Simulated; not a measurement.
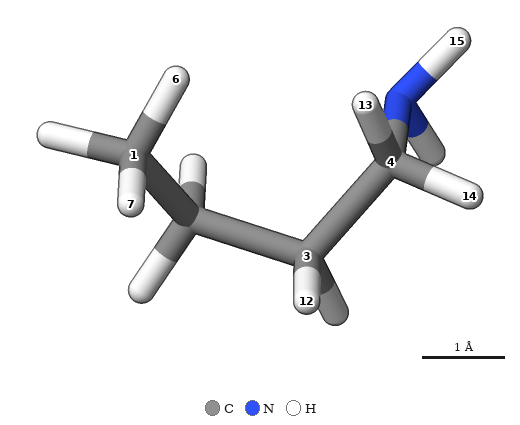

**Figure 1.** The input geometry (stick view, seen at a tilt; atoms are numbered from 1 in the order of the input). Bond lengths as drawn: C–C 1.54 to 1.55 Å, C–H 1.09 to 1.10 Å, C–N 1.49 Å and H–N 1.03 Å.

**C$_{4}$H$_{11}$N (charge +1): geometry relaxation (part 1 of 2)**

The run: geometry relaxation of C$_{4}$H$_{11}$N, charge +1, multiplicity 2. Method and program: HF/STO-3G, UHF.

The geometry was optimised with HF/STO-3G. Figures and captions count atoms from 1; the log counts them from 0 in places.

### The input
```yaml
crystal:
  periodic: [false, false, false]
  atoms:
    - {symbol: C, position_ang: [-1.362242, 0.058555, 1.461298]}
    - {symbol: C, position_ang: [-0.859928, 0.854074, 0.240522]}
    - {symbol: C, position_ang: [-0.376967, -0.036571, -0.927137]}
    - {symbol: C, position_ang: [0.933998, -0.801706, -0.632908]}
    - {symbol: N, position_ang: [2.044617, 0.143442, -0.333099]}
    - {symbol: H, position_ang: [-0.563443, -0.527849, 1.903331]}
    - {symbol: H, position_ang: [-2.165454, -0.616078, 1.179180]}
    - {symbol: H, position_ang: [-1.740315, 0.736427, 2.220783]}
    - {symbol: H, position_ang: [-0.045084, 1.507065, 0.545284]}
    - {symbol: H, position_ang: [-1.667907, 1.487000, -0.122542]}
    - {symbol: H, position_ang: [-0.220136, 0.590761, -1.803250]}
    - {symbol: H, position_ang: [-1.150633, -0.757996, -1.184069]}
    - {symbol: H, position_ang: [0.802694, -1.448273, 0.234745]}
    - {symbol: H, position_ang: [1.161386, -1.448947, -1.486830]}
    - {symbol: H, position_ang: [2.895716, -0.421902, -0.179291]}
    - {symbol: H, position_ang: [2.240498, 0.672298, -1.199118]}
basis:
  gaussian:
    orbitals: STO-3G
total_charge: 1
magnetization:
  spin_polarized: true
  initial_magnetization: 1
hamiltonian:
  xc: hf
relax: {}
```

Command:
```bash
dft run molecule.yaml --threads 1 --pin off --max-ram 3480MiB --events-out events.jsonl --progress --plain --runs-dir runs
```

### Output
```
The last accepted step is kept in runs//last_step.txt (removed where the run ends without a failure and the disk answers)
Functional definition: HF
  name "HF"
  exchange = exact_x
  correlation = 0
551 factors; integrals over basis functions are off by at most 1.3e-5 eV
mean field evaluation 1: about -5699.5566 eV, gradient 1.2e1 eV
mean field evaluation 2: about -5699.8049 eV, gradient 1.2e1 eV
mean field evaluation 4: about -5701.5202 eV, gradient 2.0e0 eV
mean field evaluation 8: about -5701.6399 eV, gradient 1.9e-4 eV
mean field -5701.63819253 eV, -209.5313388662 hartree, gradient 6.6e-5 eV, S^2 0.759253; 0 other end points of the search recorded, 0 dependent functions left out
the calculation of the forces begins
reference -5701.63819253 eV, -209.5313388662 hartree; 21, 20 occupied and 15, 16 virtual orbitals, 551 factors
relax step   1: F+E_penalty+E_count = -5701.63819253 eV  Δ(F+E_penalty+E_count) = +0.000e0 eV  max|allowed force component| = 3.504e0 eV/Å  Δτ_max = 0.0000 Å  (34 SCF iters, accepted)
these checks for a lower state are left out or cut short: starts, cluster_reference, orbital_swaps, neighbouring_geometries, increment
551 factors; integrals over basis functions are off by at most 1.6e-5 eV
mean field evaluation 16: about -5702.4309 eV, gradient 1.8e-4 eV
mean field -5702.43086502 eV, -209.5604690429 hartree, gradient 2.3e-5 eV, S^2 0.765570; 0 other end points of the search recorded, 0 dependent functions left out
[... from here on the field's lines of each further geometry are left out, up to the last ...]
relax step   2: F+E_penalty+E_count = -5702.43086502 eV  Δ(F+E_penalty+E_count) = -7.927e-1 eV  max|allowed force component| = 2.451e0 eV/Å  Δτ_max = 0.1879 Å  (32 SCF iters, accepted)
relax step   3: F+E_penalty+E_count = -5702.58473185 eV  Δ(F+E_penalty+E_count) = -1.539e-1 eV  max|allowed force component| = 1.685e0 eV/Å  Δτ_max = 0.1878 Å  (31 SCF iters, accepted)
relax step   4: F+E_penalty+E_count = -5702.63564624 eV  Δ(F+E_penalty+E_count) = -5.091e-2 eV  max|allowed force component| = 4.451e-1 eV/Å  Δτ_max = 0.2000 Å  (30 SCF iters, accepted)
relax step   5: F+E_penalty+E_count = -5702.64893261 eV  Δ(F+E_penalty+E_count) = -1.329e-2 eV  max|allowed force component| = 1.947e-1 eV/Å  Δτ_max = 0.1746 Å  (32 SCF iters, accepted)
relax step   6: F+E_penalty+E_count = -5702.65225451 eV  Δ(F+E_penalty+E_count) = -3.322e-3 eV  max|allowed force component| = 5.767e-2 eV/Å  Δτ_max = 0.0669 Å  (27 SCF iters, accepted)
relax step   7: F+E_penalty+E_count = -5702.65313357 eV  Δ(F+E_penalty+E_count) = -8.791e-4 eV  max|allowed force component| = 3.918e-2 eV/Å  Δτ_max = 0.0529 Å  (27 SCF iters, accepted)
relax step   8: F+E_penalty+E_count = -5702.65350426 eV  Δ(F+E_penalty+E_count) = -3.707e-4 eV  max|allowed force component| = 4.652e-2 eV/Å  Δτ_max = 0.0411 Å  (26 SCF iters, accepted)
relax step   9: F+E_penalty+E_count = -5702.65361158 eV  Δ(F+E_penalty+E_count) = -1.073e-4 eV  max|allowed force component| = 2.319e-2 eV/Å  Δτ_max = 0.0104 Å  (27 SCF iters, accepted)
relax step  10: F+E_penalty+E_count = -5702.65366013 eV  Δ(F+E_penalty+E_count) = -4.856e-5 eV  max|allowed force component| = 7.935e-3 eV/Å  Δτ_max = 0.0069 Å  (28 SCF iters, accepted)
the calculation of the forces begins
reference -5702.65368421 eV, -209.5686574970 hartree; 21, 20 occupied and 15, 16 virtual orbitals, 551 factors
relax step  11: F+E_penalty+E_count = -5702.65368421 eV  Δ(F+E_penalty+E_count) = -2.407e-5 eV  max|allowed force component| = 5.490e-3 eV/Å  Δτ_max = 0.0137 Å  (29 SCF iters, accepted)
551 factors; integrals over basis functions are off by at most 1.6e-5 eV
mean field evaluation 96: about -5702.6145 eV, gradient 1.4e0 eV
```

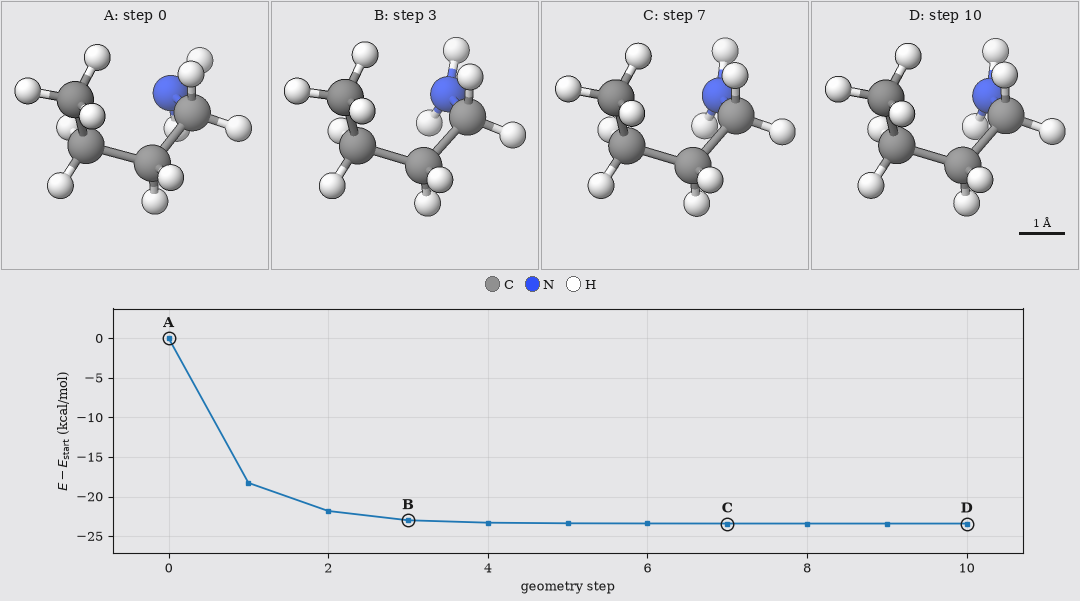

**Figure 2.** Frames of the relaxation (ball-and-stick view, seen at a tilt) above the curves, on which the letters mark them (the first geometry is step 0 here and step 1 in the log).

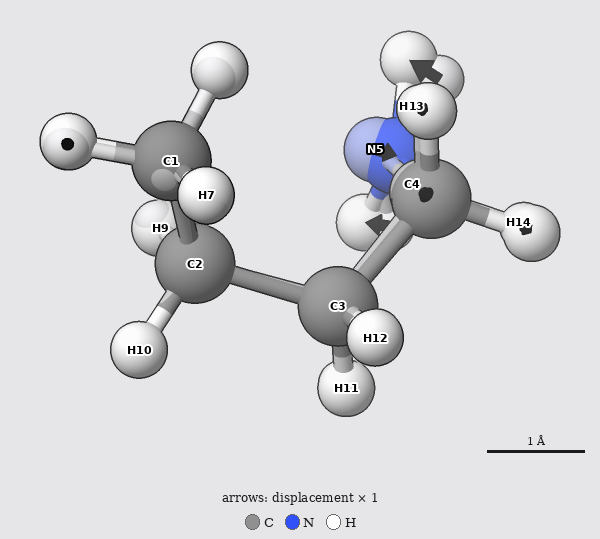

**Figure 3.** Start (faint) and end (solid) with the displacements as black arrows, at true length (ball-and-stick view, seen at a tilt). The two geometries are laid on each other by the best rigid fit. After 10 geometry steps the energy has fallen by 23.4 kcal/mol. The largest force component goes from 3.5 to 0.0055 eV/Å. H15 moves most after the best rigid fit: 0.38 Å. Largest moves by element: H 0.38 Å, N 0.22 Å, C 0.15 Å. Among the contacts that change: C4–N5 1.489 → 1.522 Å, N5–H15 1.033 → 1.053 Å. Among the angles that change: C4–N5–H15 107.3° → 122.5°, C4–N5–H16 107.3° → 121.4°, H15–N5–H16 104.4° → 116.0°. (Atoms are counted from 1 in the order of the input.)

```
mean field -5702.65368421 eV, -209.5686574970 hartree, gradient 2.3e-5 eV, S^2 0.765534; 1 other end points of the search recorded, 0 dependent functions left out
the calculation of the forces begins
reference -5702.65368421 eV, -209.5686574970 hartree; 21, 20 occupied and 15, 16 virtual orbitals, 551 factors
Total energy: -5702.65368421 eV, -209.5686574970 hartree
Atom 0 at    -1.295160     0.068957     1.468682 Å, force     0.001006     0.000009     0.000396 eV/Å
Atom 1 at    -0.838151     0.854377     0.223663 Å, force    -0.000048     0.001503     0.001588 eV/Å
Atom 2 at    -0.413999    -0.041243    -0.966008 Å, force    -0.002973     0.001963    -0.001316 eV/Å
Atom 3 at     0.846912    -0.900276    -0.705513 Å, force     0.003344    -0.004306    -0.000447 eV/Å
Atom 4 at     2.066197    -0.013688    -0.492712 Å, force    -0.005491    -0.003446     0.000970 eV/Å
Atom 5 at    -0.485451    -0.512439     1.898981 Å, force    -0.000348    -0.000237    -0.000886 eV/Å
Atom 6 at    -2.108312    -0.605752     1.218569 Å, force    -0.000574     0.000225    -0.000896 eV/Å
Atom 7 at    -1.648321     0.761600     2.226145 Å, force    -0.000574     0.000697     0.000381 eV/Å
Atom 8 at    -0.022388     1.526319     0.487520 Å, force    -0.000390    -0.000534    -0.000167 eV/Å
Atom 9 at    -1.659286     1.476965    -0.125478 Å, force     0.001057    -0.000451     0.000541 eV/Å
Atom 10 at    -0.239384     0.564735    -1.854490 Å, force     0.000364     0.000243    -0.000025 eV/Å
Atom 11 at    -1.207546    -0.747776    -1.205465 Å, force     0.000936    -0.001499     0.000656 eV/Å
Atom 12 at     0.777505    -1.528689     0.186100 Å, force    -0.000421     0.000301     0.000328 eV/Å
Atom 13 at     1.111759    -1.519448    -1.573294 Å, force    -0.000001     0.000592     0.000572 eV/Å
Atom 14 at     2.845947    -0.272001     0.165616 Å, force    -0.000557     0.004286    -0.003969 eV/Å
Atom 15 at     2.196479     0.878660    -1.035418 Å, force     0.004671     0.000655     0.002273 eV/Å
Dipole moment:     1.537178    -0.094616    -0.434842 e Å
```

### Trajectory as extended XYZ (Å, eV, eV/Å), 11 frames, from step=1 to step=11
```
16
Properties=species:S:1:pos:R:3:forces:R:3 step=1 energy=-5701.63819
C    -1.3622    0.0586    1.4613    0.0068  -0.0805   0.0271
C    -0.8599    0.8541    0.2405   -0.0463  -0.0741   0.2953
C    -0.3770   -0.0366   -0.9271   -0.2881   0.5586  -0.2041
C     0.9340   -0.8017   -0.6329   -3.5036  -0.6284   1.4052
N     2.0446    0.1434   -0.3331    0.7727  -2.5148  -3.0297
H    -0.5634   -0.5278    1.9033   -0.0035  -0.0292   0.0598
H    -2.1655   -0.6161    1.1792    0.0079   0.0251  -0.0203
H    -1.7403    0.7364    2.2208    0.0291   0.0227  -0.0441
H    -0.0451    1.5071    0.5453   -0.0104   0.1531   0.0165
H    -1.6679    1.4870   -0.1225    0.0897  -0.0370  -0.1003
H    -0.2201    0.5908   -1.8033    0.0449  -0.0634  -0.1024
H    -1.1506   -0.7580   -1.1841    0.1922  -0.1697   0.0188
H     0.8027   -1.4483    0.2347    0.1977  -0.0311   0.1715
H     1.1614   -1.4489   -1.4868    1.1091   0.4293  -0.1868
H     2.8957   -0.4219   -0.1793    1.3694   0.1505   1.8440
H     2.2405    0.6723   -1.1991    0.0323   2.2889  -0.1505
16
Properties=species:S:1:pos:R:3:forces:R:3 step=2 energy=-5702.43087
C    -1.3683    0.0643    1.4741   -0.0226   0.0005  -0.0292
C    -0.8709    0.8568    0.2486   -0.0222   0.0327  -0.0476
C    -0.4152   -0.0317   -0.9360    0.2475   0.0851   0.1929
C     0.8631   -0.8552   -0.6403    0.0167  -0.1974  -0.4636
N     2.0961    0.0181   -0.4632    2.4507   1.0165  -1.4403
H    -0.5774   -0.5298    1.9220    0.0077   0.0129  -0.0185
H    -2.1812   -0.5995    1.1950    0.0015   0.0006   0.0066
H    -1.7358    0.7540    2.2275    0.0016  -0.0016  -0.0012
H    -0.0604    1.5233    0.5426    0.0042  -0.0290  -0.0288
H    -1.6763    1.4862   -0.1232   -0.0419   0.0088   0.0372
H    -0.2437    0.5741   -1.8261    0.0223  -0.0137   0.0425
H    -1.1837   -0.7617   -1.1820   -0.0410  -0.0297   0.0053
H     0.7811   -1.5017    0.2376    0.1144   0.1331   0.1022
H     1.1758   -1.4594   -1.5084   -0.2757  -0.0925   0.1080
H     3.0325   -0.3960   -0.0805   -1.7172   0.6420  -0.2057
H     2.2912    0.8486   -1.1708   -0.7459  -1.5683   1.7402
```

Run time: the run behind this (16 atoms in its input) took 11 s of wall time on one thread of Intel Xeon Platinum 8488C (Sapphire Rapids). The host was shared, so the time is rough. The program was a development build.
